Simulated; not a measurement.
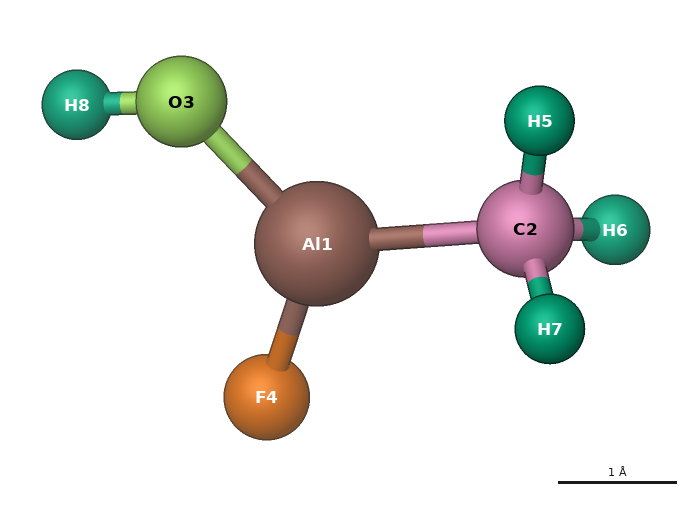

The view is orthographic, and the bar gives the scale. The geometry was computed by an optimisation with PBE0-D4/def2-TZVP.

Give an XYZ file in the frame of the picture: x to the right, y up, z towards the viewer, origin at the mean of the atomic positions.

```xyz
8
CH4AlFO
Al  -0.57  -0.21  -0.34
C    1.20  -0.08   0.42
O   -1.72   1.00  -0.08
F   -1.00  -1.51  -1.26
H    1.32   0.84   1.00
H    1.96  -0.09  -0.37
H    1.41  -0.93   1.07
H   -2.61   0.97  -0.44
```

Run time: the PBE0-D4/def2-TZVP relaxation behind this took 18 s of wall time on one NVIDIA H100 GPU, with 4 threads of AMD EPYC 7R13. Shared host and GPU; development build.
